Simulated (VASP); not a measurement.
# Where the states of MoS₂ lie

MoS₂ in the trigonal space group R3m; a = 3.126 Å and c = 17.867 Å. Calculated in VASP with the LDA functional (12 × 12 × 12 k-points). The cell was relaxed with LDA. Zero is the top of the valence band.

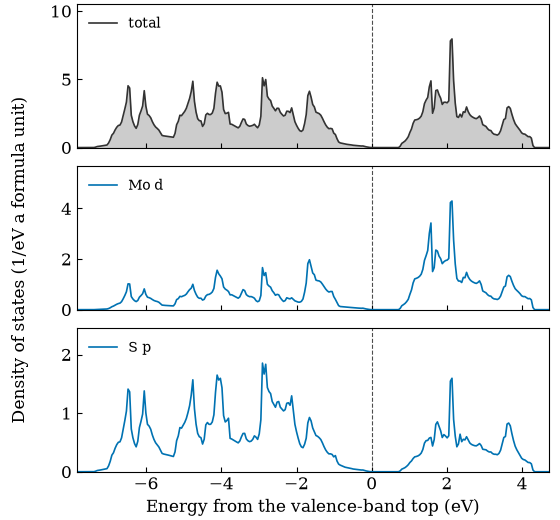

Between 0 and 0.71 eV the mesh has no states: that is the gap. A run along a band path gives 0.68 eV. From about −7.3 eV up to zero the filled states follow one another without a break and hold 14 electrons a formula unit; taken together they are a mix of S p (35 %) and Mo d (25 %). The uppermost eV alone is a mix of Mo d (45 %) and S p (30 %). The run's other 12 electrons a formula unit lie deeper. In the first eV above the gap the states are mostly Mo d (about 60 %), then S p (15 %). Gaps from LDA tend to fall short of measured ones. The curves by orbital and the shares of the total count only what lies inside spheres round the atoms; the rest lies between them. MoS₂ usually takes another structure.

Cost of the run (VASP, SCF and DOS, LDA, MoS2, 3 atoms, k-mesh 12×12×12, cutoff 400 eV): 4.8 min of wall time on 1 MPI rank of AMD EPYC 9R14 (Zen 4), shared host.
